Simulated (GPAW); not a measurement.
## Screening of a field by 2H-WSTe monolayer

How does 2H-WSTe monolayer screen a perpendicular field?

Main program and level: GPAW 26.7.0; GPAW, PAW setups; layer in a repeated cell with vacuum, relaxation of atoms and in-plane cell, in the first sound run; inputs show where later runs differ.

## Step 1: Starting point

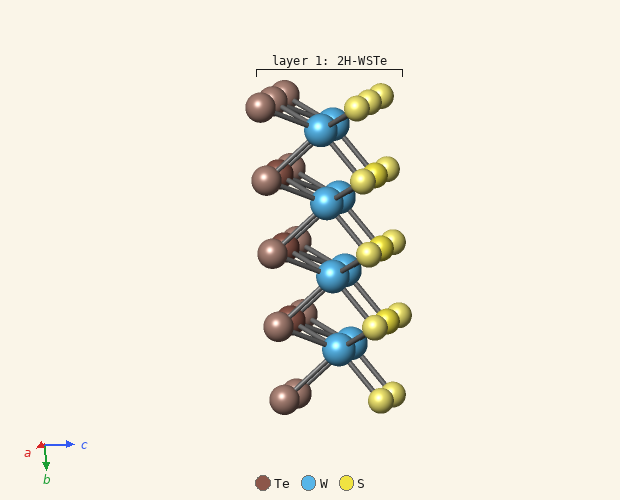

Start, viewed from the side, with the c axis across the page; tellurium brown, tungsten blue, sulfur yellow. 1×3×1 cells are drawn. Some periodic images of atoms are drawn too.

The cell holds 3 atoms: 1 Te, 1 W and 1 S. Its edges and angles: a = 3.365 Å, b = 3.365 Å, c = 19.714 Å, α = 90.0°, β = 90.0°, γ = 120.0°. Vacuum lies along c.

## Step 2: Relaxing the atoms

The atoms are relaxed first, since the surface dipole, and with it the work function, follows the positions of the outer layers.

Contents of run.py:

```python
import json
import numpy as np
from ase import Atoms
from ase.filters import FrechetCellFilter
from ase.optimize import BFGS
from gpaw import GPAW, PW

slab = Atoms(
    ['Te', 'W', 'S'],
    positions=[
        [-0.00000, 1.94278, 8.00000],
        [0.00000, 0.00000, 10.09613],
        [-0.00000, 1.94278, 11.71365]],
    cell=[[3.365, 0.0, 0.0], [-1.6825, 2.91418, 0.0], [0.0, 0.0, 19.7137]],
    pbc=[True, True, True])

slab.calc = GPAW(mode=PW(600), xc='PBE', kpts={'size': (9, 9, 1), 'gamma': True},
                 occupations={'name': 'fermi-dirac', 'width': 0.05}, nbands='160%',
                 convergence={'density': 1e-05}, maxiter=200,
                 symmetry={'tolerance': 1e-3}, txt='slab.txt')
result = {}
# The in-plane cell is free; stress needs a cell that repeats along all three vectors
path = []
opt = BFGS(FrechetCellFilter(slab, mask=[1, 1, 0, 0, 0, 1]), maxstep=0.2)
opt.attach(lambda: path.append((slab.get_potential_energy(), slab.positions.tolist(), slab.get_forces().tolist())))
result['relaxed'] = bool(opt.run(fmax=0.02, steps=45))
result['path'] = path
result['cell'] = slab.cell.tolist()
print('in-plane lattice', slab.cell.cellpar().round(4)[[0, 1, 5]])
energy = slab.get_potential_energy()
fermi = slab.calc.get_fermi_level()
v = slab.calc.get_electrostatic_potential().mean((0, 1)) - fermi
n = slab.calc.get_pseudo_density().mean((0, 1))
L = slab.cell[2, 2]
z = np.arange(len(v)) * L / len(v)
low, high = slab.positions[:, 2].min(), slab.positions[:, 2].max()
below, above = np.interp([low - 5.8, high + 5.8], z, v)
slopes = [np.interp(x, z, np.gradient(v, z)) for x in (low - 5.8, high + 5.8)]
eps = np.array([[slab.calc.get_eigenvalues(k, s) for k in range(len(slab.calc.get_ibz_k_points()))]
                for s in range(slab.calc.get_number_of_spins())]) - fermi
top, bottom = eps[eps < 0].max(), eps[eps > 0].min()
dipole = slab.get_dipole_moment()[2]
print(f'energy {energy:.4f} eV, Fermi level {fermi:.4f} eV, dipole {dipole:.5f} e A')
print(f'potential 5.8 A off the faces, from the Fermi level: lower {below:.4f} eV, upper {above:.4f} eV')
print(f'slope of the potential there: lower {slopes[0]:.5f}, upper {slopes[1]:.5f} eV/A')
print(f'nearest levels on the mesh: {top:.4f} and {bottom:.4f} eV')
print('magnetic moment', round(slab.get_magnetic_moment(), 3))
result.update(energy=energy, fermi=fermi, dipole=dipole, below=below, above=above, slopes=slopes, edges=[top, bottom],
              z=z.tolist(), v=v.tolist(), n=n.tolist(), positions=slab.positions.tolist(),
              forces=slab.get_forces(apply_constraint=False).tolist(), moments=slab.get_magnetic_moments().tolist())
json.dump(result, open('result.json', 'w'))
```

Run with:

```bash
> OMP_NUM_THREADS=1 OPENBLAS_NUM_THREADS=1 python run.py
```

Log:

```text
Step          Energy          fmax
BFGS:    0      -19.674556        2.097606
BFGS:    1      -19.804838        1.769778
BFGS:    2      -19.997771        0.697119
BFGS:    3      -20.016313        0.307733
BFGS:    4      -20.021045        0.274533
BFGS:    5      -20.035456        0.191414
BFGS:    6      -20.036249        0.111036
BFGS:    7      -20.036538        0.006126
in-plane lattice [  3.3621   3.3622 120.    ]
energy -20.0365 eV, Fermi level 0.0781 eV, dipole -0.10691 e A
potential 5.8 A off the faces, from the Fermi level: lower 4.1541 eV, upper 4.6263 eV
slope of the potential there: lower -0.09994, upper -0.10005 eV/A
nearest levels on the mesh: -0.6157 and 0.6419 eV
magnetic moment 0.0
```

The job ended after 1.7 min (1 thread of AMD EPYC 9R14 (Zen 4), shared host; peak memory 0.36 GiB).

This step gave:

```
dipole along the normal                    : -0.1069 e·Å
levels nearest the Fermi level on the mesh : -0.6157, 0.6419 eV from the Fermi level
```

The electrostatic potential energy of an electron (without an applied field's), less the Fermi level, planar mean by z:

```
z (Å)  electrostatic potential energy of an electron (without an applied field's), less the Fermi level, planar mean (eV)
    0                                                                                                                4.39
    2                                                                                                                4.19
    4                                                                                                                3.99
    6                                                                                                                3.64
    8                                                                                                               -22.1
   10                                                                                                               -21.0
   12                                                                                                               -5.57
   14                                                                                                                4.94
   16                                                                                                                4.76
   18                                                                                                                4.56
```

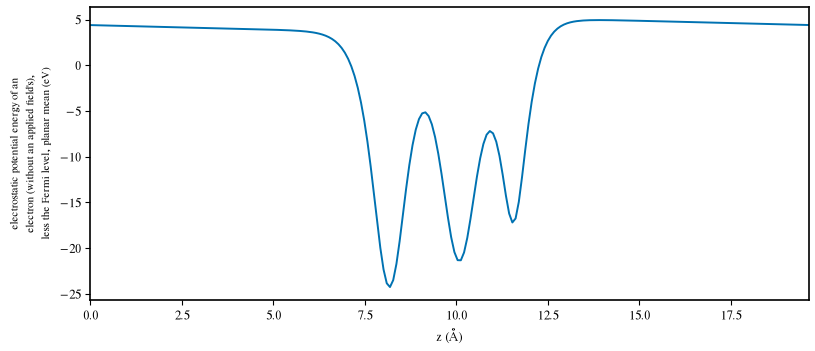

Electrostatic potential energy of an electron (without an applied field's), less the Fermi level, planar mean, plotted against z.

Table of pseudo valence density, planar mean by z:

```
z (Å)  pseudo valence density, planar mean (e/Å³)
    4                                      2.3e-5
    5                                      4.1e-4
    6                                     0.00704
    7                                       0.112
    8                                       0.177
    9                                       0.385
   10                                        1.30
   11                                       0.494
   12                                       0.348
   13                                      0.0283
   14                                     0.00125
   15                                      6.6e-5
```

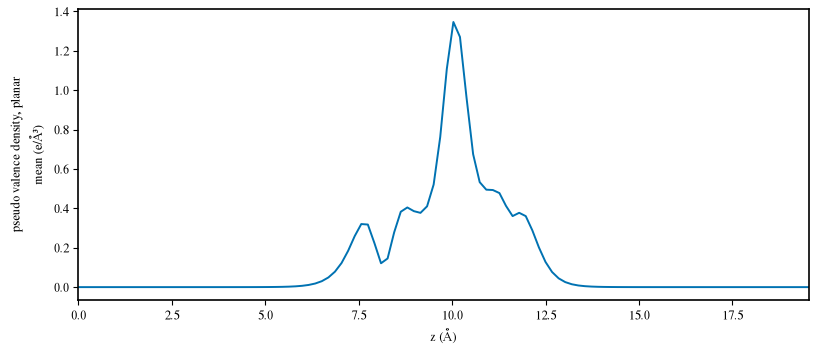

Pseudo valence density, planar mean, plotted against z.

The relaxation lowered the energy of the cell by 0.362 eV (energies extrapolated to zero smearing; the optimiser's log prints free energies). The largest force left on a free atom is 0.0061 eV/Å.

## Step 3: The slab's potential

The work function is the vacuum plateau of the electrostatic potential less the Fermi level; a dipole layer lets the two faces have plateaus of their own.

This step: GPAW, PAW setups; slab in vacuum (GPAW 26.7.0).

The cell differs from the one that the last finished run ended in (c 19.714 → 19.391 Å).

Changes to run.py since step 2:

```diff
@@ -3,4 +3,2 @@
 from ase import Atoms
-from ase.filters import FrechetCellFilter
-from ase.optimize import BFGS
 from gpaw import GPAW, PW
@@ -10,21 +8,14 @@
     positions=[
-        [-0.00000, 1.94278, 8.00000],
-        [0.00000, 0.00000, 10.09613],
-        [-0.00000, 1.94278, 11.71365]],
-    cell=[[3.365, 0.0, 0.0], [-1.6825, 2.91418, 0.0], [0.0, 0.0, 19.7137]],
-    pbc=[True, True, True])
+        [0.00000, 1.94113, 8.00000],
+        [0.00000, 0.00000, 9.90808],
+        [0.00000, 1.94113, 11.39144]],
+    cell=[[3.36215, 0.0, 0.0], [-1.68107, 2.91171, 0.0], [0.0, 0.0, 19.3914]],
+    pbc=[True, True, False])
 
-slab.calc = GPAW(mode=PW(600), xc='PBE', kpts={'size': (9, 9, 1), 'gamma': True},
+slab.calc = GPAW(mode=PW(400), xc='PBE', kpts={'size': (9, 9, 1), 'gamma': True},
                  occupations={'name': 'fermi-dirac', 'width': 0.05}, nbands='160%',
                  convergence={'density': 1e-05}, maxiter=200,
+                 poissonsolver={'dipolelayer': 'xy'},
                  symmetry={'tolerance': 1e-3}, txt='slab.txt')
 result = {}
-# The in-plane cell is free; stress needs a cell that repeats along all three vectors
-path = []
-opt = BFGS(FrechetCellFilter(slab, mask=[1, 1, 0, 0, 0, 1]), maxstep=0.2)
-opt.attach(lambda: path.append((slab.get_potential_energy(), slab.positions.tolist(), slab.get_forces().tolist())))
-result['relaxed'] = bool(opt.run(fmax=0.02, steps=45))
-result['path'] = path
-result['cell'] = slab.cell.tolist()
-print('in-plane lattice', slab.cell.cellpar().round(4)[[0, 1, 5]])
 energy = slab.get_potential_energy()
```

Log:

```text
energy -19.9978 eV, Fermi level 0.1436 eV, dipole -0.07619 e A
potential 5.8 A off the faces, from the Fermi level: lower 3.7035 eV, upper 5.1071 eV
slope of the potential there: lower 0.00002, upper -0.00004 eV/A
nearest levels on the mesh: -0.6081 and 0.6374 eV
magnetic moment 0.0
```

Run time: 9.7 s. Hardware: 1 thread; peak memory 0.19 GiB.

Numbers from this step:

```yaml
dipole_along_the_normal: -0.07619 e·Å
levels_nearest_the_fermi_level_on_the_mesh: -0.6081, 0.6374 eV from the Fermi level
upper_work_function: 5.107 eV
lower_work_function: 3.704 eV
upper_ionisation_energy: 5.715 eV
```

The electrostatic potential energy of an electron (without an applied field's), less the Fermi level, planar mean by z:

```
z (Å)  electrostatic potential energy of an electron (without an applied field's), less the Fermi level, planar mean (eV)
    0                                                                                                                4.41
    1                                                                                                                3.70
    2                                                                                                                3.70
    3                                                                                                                3.70
    4                                                                                                                3.70
    5                                                                                                                3.69
    6                                                                                                                3.44
    7                                                                                                              -0.614
    8                                                                                                               -24.1
    9                                                                                                               -5.29
   10                                                                                                               -20.9
   11                                                                                                               -9.80
   12                                                                                                               -1.54
   13                                                                                                                4.81
   14                                                                                                                5.09
   15                                                                                                                5.11
   16                                                                                                                5.11
   17                                                                                                                5.11
   18                                                                                                                5.11
   19                                                                                                                5.06
```

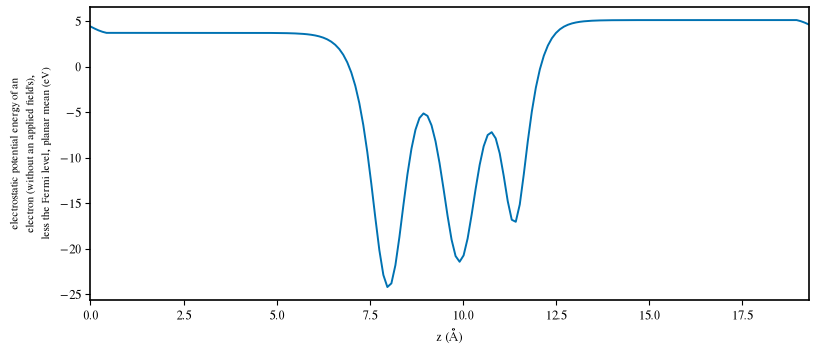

Electrostatic potential energy of an electron (without an applied field's), less the Fermi level, planar mean against z.

Table of pseudo valence density, planar mean by z:

```
z (Å)  pseudo valence density, planar mean (e/Å³)
    4                                      4.2e-5
    5                                      6.9e-4
    6                                      0.0118
    7                                       0.170
    8                                       0.124
    9                                       0.383
   10                                        1.26
   11                                       0.489
   12                                       0.273
   13                                      0.0167
   14                                      7.0e-4
   15                                      3.8e-5
```

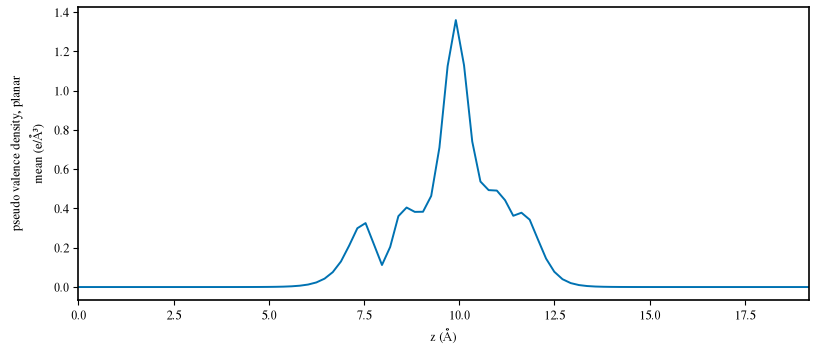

Pseudo valence density, planar mean, plotted against z.

The layer is gapped, so the Fermi level lies somewhere inside the gap, set by smearing and numerics, and these work functions are no property of the material; the band edges below the vacuum level are. The potential is flat to 3.6e-5 eV/Å where it is read, so the vacuum is wide enough.

## Step 4: In a field

A uniform field along the normal polarises the slab; the atoms stay fixed, so this is the electronic response alone.

Changes to run.py since step 3:

```diff
@@ -4,2 +4,3 @@
 from gpaw import GPAW, PW
+from gpaw.external import ConstantElectricField
 
@@ -18,2 +19,3 @@
                  poissonsolver={'dipolelayer': 'xy'},
+                 external=ConstantElectricField(-0.2, [0, 0, 1]),
                  symmetry={'tolerance': 1e-3}, txt='slab.txt')
```

Log:

```text
energy -20.0191 eV, Fermi level 0.1598 eV, dipole -0.13755 e A
potential 5.8 A off the faces, from the Fermi level: lower 3.1068 eV, upper 5.6492 eV
slope of the potential there: lower 0.00003, upper -0.00003 eV/A
nearest levels on the mesh: -0.6233 and 0.6468 eV
magnetic moment 0.0
```

Wall time 28 s (1 thread); peak memory 0.26 GiB.

This step gave:

* dipole along the normal: -0.1375 e·Å
* levels nearest the Fermi level on the mesh: -0.6233, 0.6468 eV from the Fermi level
* potential below the slab, the applied field's own ramp left out: 3.107 eV from the Fermi level
* potential above the slab, the applied field's own ramp left out: 5.649 eV from the Fermi level

The electrostatic potential energy of an electron (without an applied field's), less the Fermi level, planar mean by z:

```
z (Å)  electrostatic potential energy of an electron (without an applied field's), less the Fermi level, planar mean (eV)
    0                                                                                                                4.38
    1                                                                                                                3.11
    2                                                                                                                3.11
    3                                                                                                                3.11
    4                                                                                                                3.11
    5                                                                                                                3.09
    6                                                                                                                2.87
    7                                                                                                               -1.11
    8                                                                                                               -24.4
    9                                                                                                               -5.41
   10                                                                                                               -20.8
   11                                                                                                               -9.54
   12                                                                                                               -1.10
   13                                                                                                                5.33
   14                                                                                                                5.63
   15                                                                                                                5.65
   16                                                                                                                5.65
   17                                                                                                                5.65
   18                                                                                                                5.65
   19                                                                                                                5.57
```

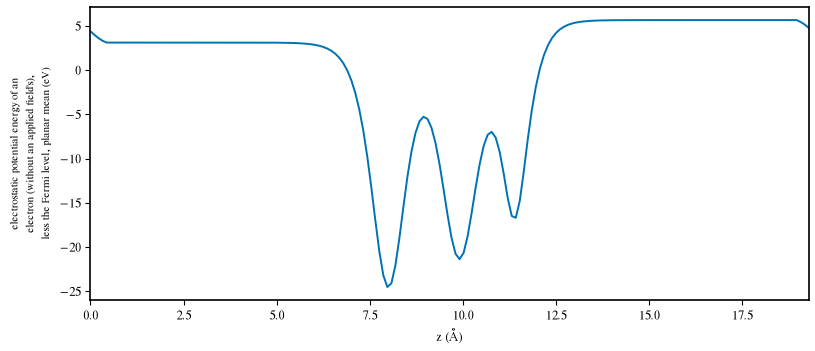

Electrostatic potential energy of an electron (without an applied field's), less the Fermi level, planar mean against z.

The dipole is now -0.138 e Å, against -0.076 in the run without a field.

(Part 1 of 3 ends here.)

[Logs are printed without paths, hosts, clocks, repeated set-up lines and the standing remarks that a program may print on its own settings, such as how far it seeks lower states.]

[Hosts, paths, dates, database ids (printed as entryN), source tags and the programs' standing remarks are cut or masked in the printed files.]
